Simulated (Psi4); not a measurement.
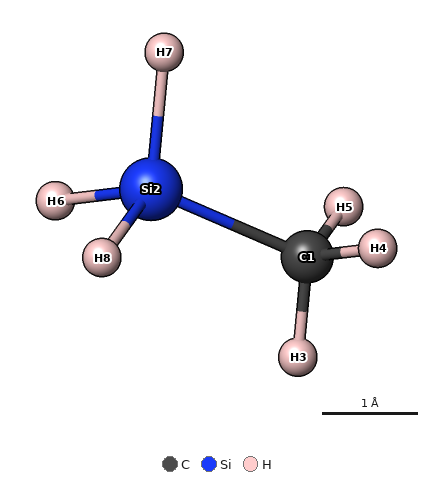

*The structure (ball-and-stick view, seen at a tilt; atoms are numbered from 1 in the order of the input).*

Bond lengths as drawn: C–H 1.09 Å, C–Si 1.87 Å and H–Si 1.49 Å.

## Run report: CH6Si (charge +1), single-point calculation (part 1 of 2)

System: CH6Si, charge +1, multiplicity 2.
Method: CCSD(T)/def2-TZVP, UHF (Psi4 1.11).

The geometry is that of the parent species in another charge or spin state. The geometry comes from this level: PBE0-D4/def2-TZVP.

Output:
```
Psi4 1.11 release

   => Loading Basis Set <=

    Name: DEF2-TZVP
    Role: ORBITAL
    Keyword: BASIS

         ---------------------------------------------------------
                                   SCF
                              UHF Reference
                        1 Threads,   2098 MiB Core
         ---------------------------------------------------------

  ==> Geometry <==

    Molecular point group: c1
    Full point group: C1

    Geometry (in Angstrom), charge = 1, multiplicity = 2:

       Center              X                  Y                   Z               Mass
    ------------   -----------------  -----------------  -----------------  -----------------
         C            0.000000172115     0.000001045723    -1.269128617333    12.000000000000
         SI           0.000000172115     0.000001045723     0.601558382667    27.976926534650
         H            0.000000172115     1.021031029889    -1.657020065314     1.007825032230
         H           -0.884249146863    -0.510530230139    -1.656992322103     1.007825032230
         H            0.884249927987    -0.510527583613    -1.657000441570     1.007825032230
         H            1.205250068213     0.696387084569     1.127756627171     1.007825032230
         H            0.000468856091    -1.391982938073     1.127731066997     1.007825032230
         H           -1.205726704747     0.695581157164     1.127738347414     1.007825032230

  Running in c1 symmetry.

  Rotational constants: A =      1.87092  B =      0.36564  C =      0.36564 [cm^-1]
  Rotational constants: A =  56088.74199  B =  10961.67042  C =  10961.66467 [MHz]
  Nuclear repulsion =   62.848665669707536

  Charge       = 1
  Multiplicity = 2
  Electrons    = 25
  Nalpha       = 13
  Nbeta        = 12

  ==> Algorithm <==

  SCF Algorithm Type is PK.
  DIIS enabled.
  MOM disabled.
  Fractional occupation disabled.
  Guess Type is SAD.
  Energy threshold   = 1.00e-09
  Density threshold  = 1.00e-08
  Integral threshold = 1.00e-12

  ==> Primary Basis <==

  Basis Set: DEF2-TZVP
    Blend: DEF2-TZVP
    Number of shells: 48
    Number of basis functions: 104
    Number of Cartesian functions: 114
    Spherical Harmonics?: true
    Max angular momentum: 3

  ==> Integral Setup <==

  Using in-core PK algorithm.
   Calculation information:
      Number of atoms:                   8
      Number of AO shells:              48
      Number of primitives:             83
      Number of atomic orbitals:       114
      Number of basis functions:       104

      Integral cutoff                 1.00e-12
      Number of threads:                 1

  Performing in-core PK
  Using 29817060 doubles for integral storage.
  We computed 670776 shell quartets total.
  Whereas there are 692076 unique shell quartets.

  ==> DiskJK: Disk-Based J/K Matrices <==

    J tasked:                  Yes
    K tasked:                  Yes
    wK tasked:                  No
    Memory [MiB]:             1573
    Schwarz Cutoff:          1E-12

  Minimum eigenvalue in the overlap matrix is 1.2592511818E-03.
  Reciprocal condition number of the overlap matrix is 1.8030974203E-04.
    Using symmetric orthogonalization.

  ==> Pre-Iterations <==

  SCF Guess: Superposition of Atomic Densities via on-the-fly atomic UHF (no occupation information).

   -------------------------
    Irrep   Nso     Nmo
   -------------------------
     A        104     104
   -------------------------
    Total     104     104
   -------------------------

  ==> Iterations <==

                        Total Energy        Delta E     RMS |[F,P]|

   @UHF iter SAD:  -329.69083684257060   -3.29691e+02   0.00000e+00
   @UHF iter   1:  -329.78449783151439   -9.36610e-02   3.60868e-03 ADIIS/DIIS
   @UHF iter   2:  -329.86999885571532   -8.55010e-02   1.51656e-03 ADIIS/DIIS
   @UHF iter   3:  -329.88851863188364   -1.85198e-02   5.54211e-04 ADIIS/DIIS
   @UHF iter   4:  -329.89384919742275   -5.33057e-03   2.27498e-04 ADIIS/DIIS
   @UHF iter   5:  -329.89554221021774   -1.69301e-03   1.16111e-04 ADIIS/DIIS
   @UHF iter   6:  -329.89615324084252   -6.11031e-04   4.48817e-05 DIIS
   @UHF iter   7:  -329.89626534894643   -1.12108e-04   3.15004e-05 DIIS
   @UHF iter   8:  -329.89631833682756   -5.29879e-05   3.10739e-05 DIIS
   @UHF iter   9:  -329.89634522790800   -2.68911e-05   3.16457e-05 DIIS
   @UHF iter  10:  -329.89613561942173    2.09608e-04   2.64586e-05 DIIS
   @UHF iter  11:  -329.89599815268087    1.37467e-04   2.15346e-05 DIIS
   @UHF iter  12:  -329.89597454283040    2.36099e-05   1.61444e-05 DIIS
   @UHF iter  13:  -329.89597171864636    2.82418e-06   1.08639e-05 DIIS
   @UHF iter  14:  -329.89598033159353   -8.61295e-06   6.29960e-06 DIIS
   @UHF iter  15:  -329.89598393443970   -3.60285e-06   2.48358e-06 DIIS
   @UHF iter  16:  -329.89598417343927   -2.39000e-07   1.09329e-06 DIIS
   @UHF iter  17:  -329.89598423005009   -5.66108e-08   4.47378e-07 DIIS
   @UHF iter  18:  -329.89598423584454   -5.79445e-09   1.64021e-07 DIIS
   @UHF iter  19:  -329.89598423665075   -8.06210e-10   4.82646e-08 DIIS
   @UHF iter  20:  -329.89598423671907   -6.83258e-11   1.53473e-08 DIIS
   @UHF iter  21:  -329.89598423672049   -1.42109e-12   5.82348e-09 DIIS
  Energy and wave function converged.

  ==> Post-Iterations <==

   @Spin Contamination Metric:   5.783122267E-02
   @S^2 Expected:                7.500000000E-01
   @S^2 Observed:                8.078312227E-01
   @S   Expected:                5.000000000E-01
   @S   Observed:                5.000000000E-01

    Orbital Energies [Eh]
    ---------------------

    Alpha Occupied:

       1A    -69.054870     2A    -11.415994     3A     -6.405866
       4A     -4.518179     5A     -4.509291     6A     -4.508502
       7A     -1.162696     8A     -1.018077     9A     -0.878264
      10A     -0.779234    11A     -0.755695    12A     -0.732952
      13A     -0.682449

    Alpha Virtual:

      14A     -0.084921    15A     -0.065335    16A     -0.063464
      17A     -0.038795    18A      0.018328    19A      0.021961
      20A      0.036829    21A      0.062455    22A      0.089682
      23A      0.114322    24A      0.123086    25A      0.137478
      26A      0.168238    27A      0.211879    28A      0.222500
      29A      0.230312    30A      0.234727    31A      0.255087
      32A      0.355324    33A      0.362992    34A      0.445531
      35A      0.453662    36A      0.496439    37A      0.518404
      38A      0.532098    39A      0.597325    40A      0.713730
      41A      0.725970    42A      0.814819    43A      0.867309
      44A      0.891110    45A      0.911242    46A      0.977213
      47A      0.988906    48A      0.997665    49A      1.010160
      50A      1.054482    51A      1.067220    52A      1.082996
      53A      1.136268    54A      1.285701    55A      1.304915
      56A      1.326072    57A      1.344540    58A      1.358010
      59A      1.546430    60A      1.574759    61A      1.607633
      62A      1.650637    63A      1.657275    64A      1.800143
      65A      1.841647    66A      1.854064    67A      1.870413
      68A      1.927185    69A      1.970513    70A      1.992104
      71A      2.050138    72A      2.063669    73A      2.129138
      74A      2.259291    75A      2.337931    76A      2.410102
      77A      2.455424    78A      2.460957    79A      2.514739
      80A      2.541770    81A      2.549558    82A      2.640552
      83A      2.669719    84A      2.685689    85A      2.807877
      86A      2.896715    87A      2.982333    88A      3.247148
      89A      3.247557    90A      3.414254    91A      3.453570
      92A      3.456399    93A      3.458184    94A      3.692213
      95A      3.699857    96A      3.702637    97A      4.404876
      98A      4.407084    99A      4.538759   100A      6.459955
     101A      6.478953   102A      6.744712   103A     11.370702
     104A     23.053398

    Beta Occupied:

       1A    -69.054320     2A    -11.416275     3A     -6.405758
       4A     -4.512392     5A     -4.508818     6A     -4.506135
       7A     -1.155478     8A     -0.914572     9A     -0.767694
      10A     -0.753411    11A     -0.690722    12A     -0.670988

    Beta Virtual:

      13A     -0.380854    14A     -0.080538    15A     -0.049170
      16A     -0.035456    17A     -0.029477    18A      0.026601
      19A      0.035800    20A      0.036931    21A      0.090395
      22A      0.090644    23A      0.126921    24A      0.128641
      25A      0.137666    26A      0.175437    27A      0.222045
      28A      0.222073    29A      0.248743    30A      0.253507
      31A      0.281780    32A      0.357814    33A      0.369787
      34A      0.453958    35A      0.454259    36A      0.525035
      37A      0.532884    38A      0.537036    39A      0.599303
      40A      0.728306    41A      0.729880    42A      0.852375
      43A      0.871076    44A      0.909995    45A      0.913554
      46A      0.996909    47A      0.997826    48A      1.007256
      49A      1.015300    50A      1.076469    51A      1.082976
      52A      1.084500    53A      1.145812    54A      1.288622
      55A      1.319221    56A      1.324372    57A      1.356961
      58A      1.360687    59A      1.546372    60A      1.580397
      61A      1.609763    62A      1.656901    63A      1.659403
      64A      1.848819    65A      1.878633    66A      1.885632
      67A      1.907645    68A      1.937085    69A      1.971989
      70A      2.011637    71A      2.060641    72A      2.069829
      73A      2.131076    74A      2.292740    75A      2.394264
      76A      2.429424    77A      2.459550    78A      2.463825
      79A      2.521772    80A      2.546234    81A      2.550939
      82A      2.674271    83A      2.676416    84A      2.690713
      85A      2.848164    86A      2.902382    87A      2.983072
      88A      3.247230    89A      3.247657    90A      3.414374
      91A      3.454865    92A      3.456837    93A      3.457774
      94A      3.692009    95A      3.700568    96A      3.702501
      97A      4.406030    98A      4.407682    99A      4.539287
     100A      6.470204   101A      6.477226   102A      6.744315
     103A     11.371443   104A     23.053158

    Final Occupation by Irrep:
              A
    DOCC [    12 ]
    SOCC [     1 ]
    NA   [    13 ]
    NB   [    12 ]

  @UHF Final Energy:  -329.89598423672049

   => Energetics <=

    Nuclear Repulsion Energy =             62.8486656697075361
    One-Electron Energy =                -573.7106683606014030
    Two-Electron Energy =                 180.9660184541733656
    Total Energy =                       -329.8959842367204942

  UHF NO Occupations:
  HONO-2 :   11  A 1.9997430
  HONO-1 :   12  A 1.9712718
  HONO-0 :   13  A 1.0000000
  LUNO+0 :   14  A 0.0287282
  LUNO+1 :   15  A 0.0002570
  LUNO+2 :   16  A 0.0002227
  LUNO+3 :   17  A 0.0001040

Computation Completed

Properties will be evaluated at   0.000000,   0.000000,   0.000000 [a0]

Properties computed using the SCF density matrix

 Multipole Moments:

 ------------------------------------------------------------------------------------
     Multipole            Electronic (a.u.)      Nuclear  (a.u.)        Total (a.u.)
 ------------------------------------------------------------------------------------

 L = 1.  Multiply by 2.5417464519 to convert [e a0] to [Debye]
 Dipole X            :          0.4341801           -0.0000064            0.4341737
 Dipole Y            :         -0.2503902           -0.0000389           -0.2504290
 Dipole Z            :          2.3288241           -1.4753869            0.8534372
 Magnitude           :                                                    0.9897356

 ------------------------------------------------------------------------------------

	total time  =          3 seconds =       0.05 minutes
 MINTS: Wrapper to libmints.

   Calculation information:
      Number of threads:                 1
      Number of atoms:                   8
      Number of AO shells:              48
      Number of SO shells:              48
      Number of primitives:             83
      Number of atomic orbitals:       114
      Number of basis functions:       104

      Number of irreps:                  1
      Integral cutoff                 1.00e-12
      Number of functions per irrep: [ 104 ]

 OEINTS: Overlap, kinetic, potential, dipole, and quadrupole integrals
         stored in file 35.

      Computing two-electron integrals...done
      Computed 11876910 non-zero two-electron integrals.
        Stored in file 33.

	Wfn Parameters:
	--------------------
	Wavefunction         = CCSD_T
	Number of irreps     = 1
	Number of MOs        = 104
	Number of active MOs = 98
	AO-Basis             = NONE
	Semicanonical        = false
	Reference            = UHF
	Print Level          = 1
```

Time and hardware: the Psi4 run behind this (8 atoms in its input) took 88 s of wall time on one thread of Intel Xeon 6975P-C (Granite Rapids). The command was `psi4 job.inp job.out -n 1`. The host was shared with other jobs.
